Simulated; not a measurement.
# 1T-ZrS₂ monolayer from above and from the side

1T-ZrS₂ monolayer; a = 3.606 Å in the plane. Cell and atoms were relaxed with LDA.

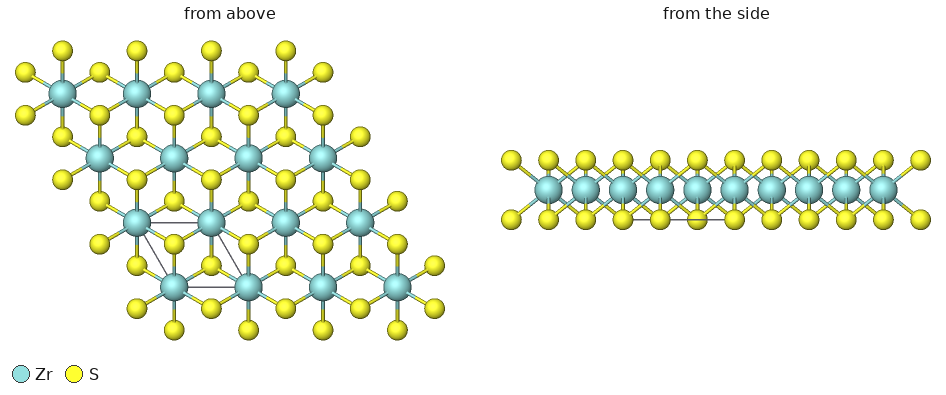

From bottom to top the planes hold S, Zr, S, and the layer measures 2.88 Å from the lowest to the highest nuclei. Around each Zr lie six S, at the corners of an octahedron, 2.53 Å away. Seen from above, the upper and lower neighbours of Zr show at different places, turned by about 60°, which tells the octahedron from a prism.

The run (cell relaxation, LDA, ZrS2, 3 atoms, k-mesh 12×12×1, cutoff 420 eV) took 21 s on 4 threads of Arm Neoverse N1, shared host.
